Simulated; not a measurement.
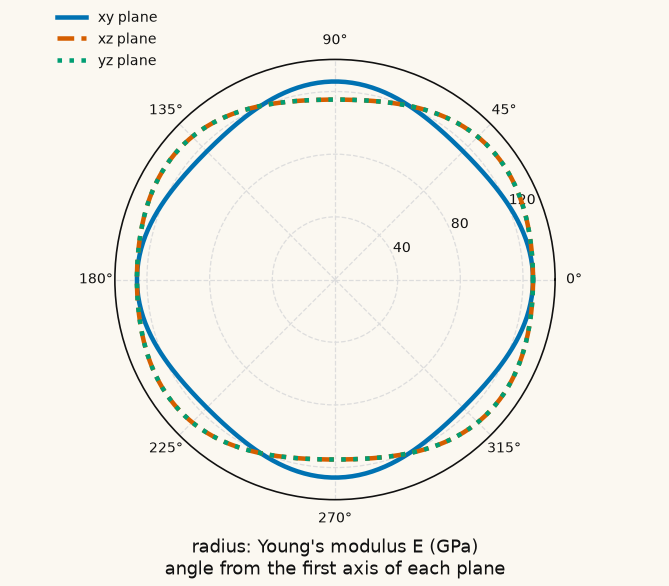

The plot gives the computed Young's modulus as a function of direction in the xy, xz and yz planes for Mg₅ZnS₆, space group P4/mmm (No. 123) (cell built by us, not taken from a database).

The given structure:
```xyz
12
Lattice="3.6845 0.0000 0.0000 0.0000 3.6845 0.0000 0.0000 0.0000 15.6283" Properties=species:S:1:pos:R:3 pbc="T T T"
Mg    1.8423    1.8423    2.5686
Mg    0.0000    0.0000    5.1943
Mg    1.8423    1.8423    7.8142
Mg    0.0000    0.0000   10.4340
Mg    1.8423    1.8423   13.0597
Zn    0.0000    0.0000    0.0000
S     0.0000    0.0000    2.5590
S     1.8423    1.8423    5.1938
S     0.0000    0.0000    7.8142
S     1.8423    1.8423   10.4345
S     0.0000    0.0000   13.0693
S     1.8423    1.8423    0.0000
```

Calculation: elastic stress-strain coefficients at zero temperature from small strains of the given cell, Voigt order xx yy zz yz xz xy, Cartesian axes of the cell vectors; plane waves with PAW datasets, Γ-centred k mesh. Level: PBE, no spin polarisation.

wave cutoff 420 eV; k mesh 8×8×2; occupations fixed; ions relaxed; strain amplitude 0.002.

**Between which limits does E lie over all directions?**

Over all directions E runs from 115 to 130 GPa, a ratio of 1.13.

**What is E along the Cartesian axes and along their diagonal?**

E is 126 GPa along x, 126 GPa along y and 115 GPa along z, and 125 GPa along the body diagonal x + y + z.

Caveats: cell is a saddle point at the zone centre.

The computed values:

Stiffness matrix C (GPa), Voigt order:
```
       xx     yy     zz    yz    xz    xy
xx  144.7   36.5   44.8   0.0   0.0   0.0
yy   36.5  144.7   44.8   0.0   0.0   0.0
zz   44.8   44.8  137.0   0.0   0.0   0.0
yz    0.0    0.0    0.0  53.4   0.0   0.0
xz    0.0    0.0    0.0   0.0  53.4   0.0
xy    0.0    0.0    0.0   0.0   0.0  46.7
```

Timing: the PBE elastic-constant run behind this (12 atoms in its input) took 4 min (wall time) on 4 threads of Intel Xeon Platinum 8488C (Sapphire Rapids), with a peak memory of 1.1 GiB. Command: `dft run input.yaml --threads 4 --pin off --max-ram 8192MiB --backend cpu --events-out ev --progress --plain --runs-dir out`. The host was shared, so the time is rough. The program was a development build.
